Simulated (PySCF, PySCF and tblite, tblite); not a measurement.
# C₉H₁₁Cl: telling isomers apart by computed NMR, part 2 of 4

PySCF and tblite. Atoms count from 0.

## 6. Shieldings, isomer A, conformer 3: PBE0/6-31G*

Job settings and geometry (Å):

```
{"job": {"xc": "PBE0", "basis": "6-31G*", "kind": "nmr", "pop": false}, "charge": 0, "multiplicity": 1}
C      2.748077     0.291476    -0.176954
C      1.939777    -0.526885     0.469697
C      0.479280    -0.336341     0.749314
C     -0.378533    -1.400298     0.015514
C     -1.377793    -0.546679    -0.796415
C     -2.269295     0.128202     0.217684
C     -1.516753     1.040259     0.822989
Cl    -1.922696     2.056810     2.137828
C     -0.129023     0.991627     0.230195
C     -0.478393     0.621931    -1.214879
H      3.787468     0.050100    -0.323417
H      2.424194     1.233051    -0.585397
H      2.329499    -1.461107     0.857286
H      0.338198    -0.411564     1.832342
H      0.238543    -1.996599    -0.656841
H     -0.888719    -2.071205     0.704586
H     -1.892138    -1.089295    -1.585339
H     -3.283372    -0.150972     0.429641
H      0.480435     1.871930     0.407392
H      0.383254     0.312195    -1.801991
H     -1.020932     1.410305    -1.733705
```

The program printed:

```text
coarse grid: 18224 points
cycle   1  E = -809.1618395887  dE =  1.681e+00  |g| = 4.545e-01  |ddm| = 4.387e+00
cycle   2  E = -809.1489430660  dE =  1.290e-02  |g| = 5.239e-01  |ddm| = 1.039e+00
cycle   3  E = -809.2161808723  dE = -6.724e-02  |g| = 1.052e-01  |ddm| = 6.310e-01
cycle   4  E = -809.2187744090  dE = -2.594e-03  |g| = 3.953e-02  |ddm| = 1.513e-01
cycle   5  E = -809.2191425445  dE = -3.681e-04  |g| = 1.209e-02  |ddm| = 5.111e-02
cycle   6  E = -809.2191776393  dE = -3.509e-05  |g| = 2.769e-03  |ddm| = 1.793e-02
cycle   7  E = -809.2191795175  dE = -1.878e-06  |g| = 5.851e-04  |ddm| = 3.357e-03
final grid: 171712 points
cycle   8  E = -809.1309176768  dE = -5.574e-05  |g| = 9.462e-03  |ddm| = 4.189e-02
cycle   9  E = -809.1309064234  dE =  1.125e-05  |g| = 1.179e-02  |ddm| = 2.530e-02
cycle  10  E = -809.1309418841  dE = -3.546e-05  |g| = 1.260e-03  |ddm| = 1.544e-02
cycle  11  E = -809.1309422624  dE = -3.783e-07  |g| = 3.372e-04  |ddm| = 1.822e-03
cycle  12  E = -809.1309422870  dE = -2.452e-08  |g| = 1.350e-04  |ddm| = 4.262e-04
cycle  13  E = -809.1309422914  dE = -4.466e-09  |g| = 3.810e-05  |ddm| = 1.738e-04
cycle  14  E = -809.1309422918  dE = -3.565e-10  |g| = 9.890e-06  |ddm| = 5.140e-05
converged SCF energy = -809.1309422918

GIAO shielding tensors (ppm)
atom      isotropic    diamagn.    paramagn.     s11        s22        s33       span
  0 C       90.614     257.961    -167.346     -4.679     95.730    180.793    185.472
  1 C       59.876     251.599    -191.723    -51.206     64.343    166.492    217.698
  2 C      155.232     245.073     -89.841    145.674    150.535    169.487     23.812
  3 C      161.205     248.564     -87.359    146.573    165.546    171.495     24.922
  4 C      152.264     249.158     -96.894    145.126    151.702    159.963     14.837
  5 C       68.016     258.377    -190.361    -20.187     64.856    159.380    179.567
  6 C       55.414     259.762    -204.348    -35.605     76.860    124.987    160.592
  7 Cl     802.435    1145.706    -343.271    624.574    785.726    997.005    372.431
  8 C      146.037     248.223    -102.186    134.101    150.333    153.677     19.576
  9 C      150.332     250.670    -100.339    127.753    154.297    168.945     41.192
 10 H       27.345      28.573      -1.228     25.176     25.993     30.868      5.692
 11 H       27.414      33.706      -6.292     24.187     25.310     32.746      8.559
 12 H       25.888      29.042      -3.154     23.852     24.563     29.248      5.396
 13 H       29.930      31.211      -1.281     25.339     28.728     35.723     10.384
 14 H       30.838      31.883      -1.045     26.269     29.155     37.089     10.820
 15 H       30.745      31.610      -0.864     26.520     28.125     37.591     11.071
 16 H       29.549      30.949      -1.401     25.461     26.652     36.533     11.072
 17 H       26.507      30.174      -3.667     24.995     25.990     28.537      3.541
 18 H       29.631      32.420      -2.788     24.916     29.858     34.120      9.204
 19 H       30.651      33.027      -2.376     25.690     28.899     37.364     11.674
 20 H       30.605      32.001      -1.396     27.256     27.656     36.903      9.647
```

It took 29 s on 1 thread of Arm Neoverse V2, shared host.

This run: HOMO -6.58 eV, LUMO 0.51 eV; dipole 1.83 D.

## 7. Boltzmann average, isomer A: properties at PBE0/6-31G*

Job settings and geometry (Å):

```
{"job": {"study": "conf", "smiles": "C=C[C@@H]1C[C@H]2C=C(Cl)[C@@H]1C2", "search": {"seed": 8950, "n_embed": 60, "ff_keep": 14, "window": 2.5, "nmax": 6, "temps": [250, 298.15, 350], "t_ref": 298.15, "order": 0.001}, "level": {"nmr": {"xc": "PBE0", "basis": "6-31G*"}}, "kind": "conf"}, "charge": 0, "multiplicity": 1}
C      3.112150    -0.013564     0.233547
C      1.920959    -0.314008    -0.249309
C      0.630838     0.082713     0.390923
C     -0.281623    -1.126020     0.705435
C     -1.584903    -0.800599    -0.060131
C     -2.172822     0.416869     0.610523
C     -1.381401     1.436456     0.293283
Cl    -1.460856     3.057249     0.833509
C     -0.261516     0.920146    -0.575189
C     -1.012512    -0.175332    -1.336819
H      4.021016    -0.316766    -0.257611
H      3.228638     0.548753     1.145571
H      1.836537    -0.880298    -1.167389
H      0.847361     0.661797     1.291373
H      0.156086    -2.050743     0.329177
H     -0.457144    -1.240045     1.773470
H     -2.260200    -1.644627    -0.174389
H     -3.023539     0.409524     1.264231
H      0.279718     1.666063    -1.150095
H     -0.364268    -0.845785    -1.896313
H     -1.781439     0.225160    -1.995189
```

The program printed:

```text
conformer  sym    E(xTB)   E(DFT)   G(298.15 K)  weight  dipole/D
    1     C1      0.000    0.000    0.000   0.7510    1.792
    2     C1      1.091    1.848    1.628   0.0481    1.712
    3     C1      0.975    0.635    0.782   0.2008    1.831

mean shielding (ppm) by class
class atoms           250 K   298.15 K      350 K
  0 C  0             86.598     86.684     86.733
  1 C  1             59.941     59.868     59.788
  2 C  2            152.005    152.242    152.467
  3 C  3            161.335    161.242     161.14
  4 C  4            152.886    152.867    152.854
  5 C  5             68.649     68.622     68.599
  6 C  6             55.675     55.684     55.696
  7 Cl 7            802.458    802.439    802.419
  8 C  8            142.181    142.318    142.426
  9 C  9             150.62    150.587    150.554
 10 H  10            27.357     27.348     27.338
 11 H  11            27.214      27.22     27.224
 12 H  12            26.316     26.292      26.27
 13 H  13            29.948     29.943     29.937
 14 H  14            30.808     30.802     30.794
 15 H  15            30.727     30.721     30.714
 16 H  16            29.594     29.592     29.591
 17 H  17            26.562      26.56     26.557
 18 H  18            29.947     29.933     29.922
 19 H  19             30.83     30.825     30.821
 20 H  20            30.617     30.618     30.618
```

The search (ETKDG and KDG, MMFF94s, GFN2-xTB) embedded 60 structures, kept 3 distinct ones after the force field and 3 after xTB; 3 were carried on (window 2.5 kcal/mol at the search's own energies). Energies: PBE0/6-31G* with D3(BJ).

The conformers at 298 K:

```csv
no.,group,mirror pair,ΔE xTB,ΔE DFT,ΔG,weight (%),μ (D),C0–C1–C2–C3 (°),"A, B, C (GHz)"
1,C1,no,0.00,0.00,0.00,75.1,1.79,-123,"1.76, 0.89, 0.69"
2,C1,no,1.09,1.85,1.63,4.8,1.71,-46,"2.12, 0.80, 0.68"
3,C1,no,0.97,0.64,0.78,20.1,1.83,115,"1.92, 0.88, 0.73"
```

Energies in kcal/mol. ΔG holds xTB vibrations and rotation, symmetry numbers and mirror pairs.

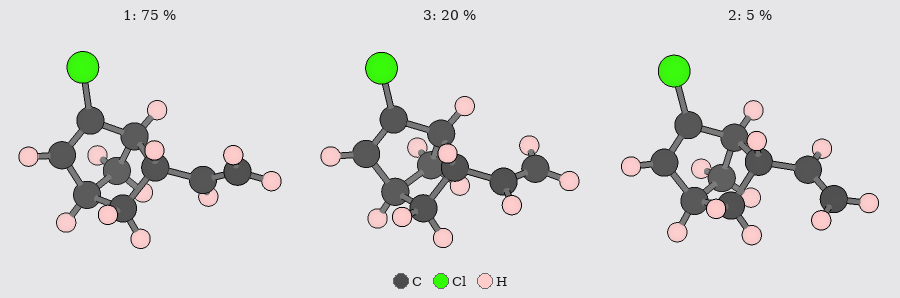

The conformers with their weights.

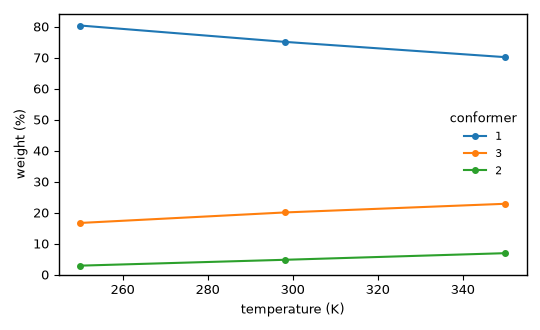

Weights against temperature.

Other ways of weighting, at the same temperature:

```
                                  scheme    1   3   2  mean μ (D)
                         DFT free energy   75  20   5        1.80
            DFT energy, symmetry counted   72  25   3        1.80
                        DFT energy alone   72  25   3        1.80
            xTB energy, symmetry counted   74  14  12        1.79
                         xTB free energy   72  11  17        1.78
                   lowest conformer only  100   0   0        1.79
                           equal weights   33  33  33        1.78
conformers found from three starts alone  100   0   0        1.79
```

Shifts against references run at the same level (¹³C TMS 196.4, ¹H TMS 32.41 ppm of shielding), by class of atoms, at 298 K:

```
atoms                         environment    no. 1    no. 3    no. 2  average
   C6     fully substituted alkene carbon    140.7    141.0    139.8    140.7
   C1                           alkene CH    136.3    136.5    139.8    136.5
   C5                           alkene CH    127.6    128.4    127.7    127.8
   C0                terminal =CH2 carbon    110.5    105.8    114.3    109.7
   C8                      allylic sp3 CH     54.9     50.4     55.9     54.1
   C9                   sp3 CH2 in a ring     45.7     46.1     46.7     45.8
   C2                      allylic sp3 CH     45.2     41.2     40.0     44.1
   C4                      allylic sp3 CH     43.4     44.1     43.0     43.5
   C3                   sp3 CH2 in a ring     34.9     35.2     39.2     35.1
  H12            hydrogen on an alkene CH     6.00     6.52     6.34     6.12
  H17            hydrogen on an alkene CH     5.84     5.90     5.86     5.85
  H11  hydrogen on a terminal =CH2 carbon     5.23     5.00     5.34     5.19
  H10  hydrogen on a terminal =CH2 carbon     5.04     5.07     5.45     5.06
  H16       hydrogen on an allylic sp3 CH     2.81     2.86     2.79     2.82
  H18       hydrogen on an allylic sp3 CH     2.40     2.78     2.43     2.48
  H13       hydrogen on an allylic sp3 CH     2.45     2.48     2.68     2.47
  H20    hydrogen on an sp3 CH2 in a ring     1.79     1.81     1.76     1.79
  H15    hydrogen on an sp3 CH2 in a ring     1.68     1.67     2.01     1.69
  H14    hydrogen on an sp3 CH2 in a ring     1.60     1.57     1.97     1.61
  H19    hydrogen on an sp3 CH2 in a ring     1.55     1.76     1.45     1.59
  Cl7                chlorine bonded to C  802 (σ)  802 (σ)  802 (σ)  802 (σ)
```

Effective distances for nuclear Overhauser effects, ⟨r⁻⁶⟩^(−1/6) over all pairs of two classes (Å): H14···H15 1.77; H19···H20 1.78; H10···H11 1.83; H13···H15 2.36; H12···H19 2.42; H10···H12 2.43; H11···H13 2.49; H14···H16 2.50.

## 8. GFN2-xTB relaxation, isomer B, conformer 1

Job settings and geometry (Å):

```
{"job": {"xc": "GFN2-xTB", "basis": "xTB", "kind": "relax"}, "charge": 0, "multiplicity": 1}
C      3.131000     0.197400     0.006900
C      1.859100     0.052700     0.430000
C      0.681700    -0.080000    -0.466500
C     -0.160600    -1.373200    -0.251300
C     -1.604400    -0.848400    -0.090000
C     -1.701400    -0.113800     1.217200
C     -0.984800     1.012500     1.068100
Cl    -0.714000     2.230900     2.214200
C     -0.400600     1.034100    -0.317300
C     -1.584800     0.361100    -1.039700
H      3.940400     0.282500     0.712100
H      3.361800     0.243200    -1.047300
H      1.680300     0.009200     1.523300
H      1.020600    -0.079800    -1.517100
H     -0.081700    -2.018800    -1.122300
H      0.159000    -1.953500     0.646200
H     -2.400100    -1.564000    -0.275800
H     -2.216100    -0.452200     2.104800
H     -0.134700     2.023100    -0.702200
H     -1.350300     0.095000    -2.076300
H     -2.509200     0.958900    -1.017400
```

The program printed:

```text
step      E/eV     max force
  0    -799.73873    1.635
  1    -799.79231    1.304
  2    -799.81571    0.352
  3    -799.82601    0.278
  4    -799.83567    0.257
  5    -799.83988    0.153
  6    -799.84400    0.149
  7    -799.84799    0.149
  8    -799.85259    0.169
  9    -799.85562    0.148
 10    -799.85759    0.116
 11    -799.85921    0.094
 12    -799.86103    0.109
 13    -799.86289    0.109
 14    -799.86448    0.085
 15    -799.86585    0.092
 16    -799.86724    0.089
 17    -799.86852    0.082
 18    -799.86944    0.069
 19    -799.87003    0.051
 20    -799.87052    0.060
 21    -799.87105    0.060
 22    -799.87159    0.061
 23    -799.87211    0.049
 24    -799.87261    0.049
 25    -799.87314    0.064
 26    -799.87360    0.054
 27    -799.87390    0.034
 28    -799.87390    0.034
 29    -799.87400    0.029
 30    -799.87427    0.029
 31    -799.87436    0.033
 32    -799.87456    0.038
 33    -799.87480    0.033
 34    -799.87494    0.027
 35    -799.87513    0.032
 36    -799.87532    0.039
 37    -799.87550    0.034
 38    -799.87565    0.035
 39    -799.87581    0.035
 40    -799.87596    0.032
 41    -799.87609    0.024
 42    -799.87620    0.023
 43    -799.87632    0.026
 44    -799.87646    0.029
 45    -799.87662    0.026
 46    -799.87677    0.027
 47    -799.87691    0.037
 48    -799.87704    0.033
 49    -799.87717    0.025
 50    -799.87728    0.022
 51    -799.87739    0.029
 52    -799.87749    0.031
 53    -799.87759    0.028
 54    -799.87769    0.023
 55    -799.87778    0.019
 56    -799.87787    0.020
 57    -799.87795    0.019
 58    -799.87801    0.017
 59    -799.87806    0.015
 60    -799.87810    0.014
 61    -799.87814    0.013
 62    -799.87817    0.011
 63    -799.87819    0.011
 64    -799.87820    0.008
 65    -799.87821    0.007
 66    -799.87822    0.008
 67    -799.87823    0.007
 68    -799.87824    0.010
 69    -799.87825    0.009
 70    -799.87827    0.008
 71    -799.87828    0.008
 72    -799.87829    0.007
 73    -799.87830    0.006
 74    -799.87830    0.007
 75    -799.87831    0.006
 76    -799.87832    0.007
 77    -799.87833    0.009
 78    -799.87834    0.009
 79    -799.87835    0.007
 80    -799.87836    0.006
 81    -799.87837    0.005
 82    -799.87837    0.006
 83    -799.87838    0.008
 84    -799.87840    0.009
 85    -799.87841    0.009
 86    -799.87843    0.010
 87    -799.87844    0.010
 88    -799.87846    0.011
 89    -799.87848    0.013
 90    -799.87851    0.010
 91    -799.87852    0.009
 92    -799.87854    0.010
 93    -799.87856    0.010
 94    -799.87858    0.009
 95    -799.87859    0.009
 96    -799.87861    0.010
 97    -799.87862    0.011
 98    -799.87863    0.009
 99    -799.87864    0.007
100    -799.87865    0.007
101    -799.87866    0.008
102    -799.87868    0.008
103    -799.87869    0.008
104    -799.87870    0.007
105    -799.87870    0.006
106    -799.87871    0.007
107    -799.87872    0.006
108    -799.87872    0.005
109    -799.87873    0.005
110    -799.87873    0.005
111    -799.87874    0.004
```

Gain 0.140 eV; displacement 0.11 Å root mean square.

GFN2-xTB relaxation, isomer B, conformer 2:

Job settings and geometry (Å):

```
{"job": {"xc": "GFN2-xTB", "basis": "xTB", "kind": "relax"}, "charge": 0, "multiplicity": 1}
C      2.494800     1.367400     0.288200
C      1.437800     1.303300    -0.556500
C      0.556800     0.110700    -0.802900
C      0.664700    -1.146800     0.099100
C     -0.802200    -1.425300     0.525000
C     -1.230500    -0.320500     1.455300
C     -1.325400     0.788500     0.708700
Cl    -1.745600     2.344100     1.215600
C     -0.968600     0.439200    -0.709900
C     -1.563300    -0.978400    -0.734100
H      3.049300     2.291400     0.378400
H      2.810500     0.533700     0.900500
H      1.199800     2.193200    -1.115400
H      0.761900    -0.206100    -1.840200
H      1.054400    -1.984200    -0.477900
H      1.302200    -1.024700     0.997400
H     -1.022600    -2.429900     0.867300
H     -1.383200    -0.412000     2.521300
H     -1.368200     1.112900    -1.473800
H     -1.278000    -1.543400    -1.628300
H     -2.653700    -0.995900    -0.618300
```

The program printed:

```text
step      E/eV     max force
  0    -799.67183    2.190
  1    -799.71384    1.763
  2    -799.74606    0.299
  3    -799.75624    0.266
  4    -799.77147    0.339
  5    -799.77698    0.240
  6    -799.78223    0.157
  7    -799.78587    0.183
  8    -799.78963    0.134
  9    -799.79219    0.119
 10    -799.79405    0.113
 11    -799.79564    0.114
 12    -799.79764    0.103
 13    -799.79998    0.119
 14    -799.80230    0.109
 15    -799.80435    0.121
 16    -799.80640    0.106
 17    -799.80847    0.097
 18    -799.81019    0.092
 19    -799.81137    0.064
 20    -799.81220    0.061
 21    -799.81292    0.063
 22    -799.81358    0.056
 23    -799.81413    0.051
 24    -799.81460    0.043
 25    -799.81507    0.059
 26    -799.81552    0.051
 27    -799.81586    0.046
 28    -799.81614    0.051
 29    -799.81645    0.052
 30    -799.81694    0.074
 31    -799.81764    0.079
 32    -799.81839    0.056
 33    -799.81899    0.055
 34    -799.81943    0.049
 35    -799.81982    0.056
 36    -799.82020    0.049
 37    -799.82054    0.039
 38    -799.82054    0.039
 39    -799.82068    0.035
 40    -799.82094    0.050
 41    -799.82103    0.042
 42    -799.82115    0.045
 43    -799.82134    0.025
 44    -799.82143    0.025
 45    -799.82161    0.027
 46    -799.82173    0.031
 47    -799.82182    0.022
 48    -799.82189    0.020
 49    -799.82197    0.021
 50    -799.82206    0.023
 51    -799.82213    0.017
 52    -799.82218    0.017
 53    -799.82223    0.017
 54    -799.82228    0.017
 55    -799.82233    0.021
 56    -799.82239    0.021
 57    -799.82246    0.020
 58    -799.82255    0.023
 59    -799.82265    0.027
 60    -799.82275    0.025
 61    -799.82284    0.017
 62    -799.82290    0.018
 63    -799.82295    0.016
 64    -799.82300    0.016
 65    -799.82304    0.014
 66    -799.82308    0.014
 67    -799.82311    0.014
 68    -799.82314    0.012
 69    -799.82317    0.012
 70    -799.82320    0.011
 71    -799.82323    0.012
 72    -799.82326    0.014
 73    -799.82330    0.015
 74    -799.82334    0.014
 75    -799.82339    0.015
 76    -799.82344    0.019
 77    -799.82350    0.017
 78    -799.82355    0.013
 79    -799.82358    0.012
 80    -799.82361    0.012
 81    -799.82365    0.012
 82    -799.82368    0.013
 83    -799.82372    0.016
 84    -799.82375    0.014
 85    -799.82377    0.010
 86    -799.82379    0.008
 87    -799.82381    0.008
 88    -799.82382    0.010
 89    -799.82385    0.012
 90    -799.82388    0.014
 91    -799.82393    0.016
 92    -799.82399    0.017
 93    -799.82405    0.017
 94    -799.82413    0.017
 95    -799.82421    0.019
 96    -799.82430    0.026
 97    -799.82440    0.030
 98    -799.82449    0.027
 99    -799.82457    0.022
100    -799.82464    0.019
101    -799.82469    0.022
102    -799.82475    0.017
103    -799.82484    0.016
104    -799.82491    0.025
105    -799.82506    0.025
106    -799.82519    0.026
107    -799.82530    0.023
108    -799.82541    0.026
109    -799.82549    0.034
110    -799.82559    0.028
111    -799.82567    0.018
112    -799.82576    0.016
113    -799.82580    0.017
114    -799.82589    0.024
115    -799.82593    0.018
116    -799.82597    0.014
117    -799.82600    0.013
118    -799.82602    0.011
119    -799.82604    0.012
120    -799.82606    0.009
121    -799.82608    0.009
122    -799.82610    0.011
123    -799.82611    0.009
124    -799.82613    0.007
125    -799.82613    0.008
126    -799.82614    0.007
127    -799.82615    0.006
128    -799.82615    0.003
```

The energy fell by 0.154 eV, and the atoms moved 0.19 Å (root mean square).

(Part 2 of 4 ends here.)
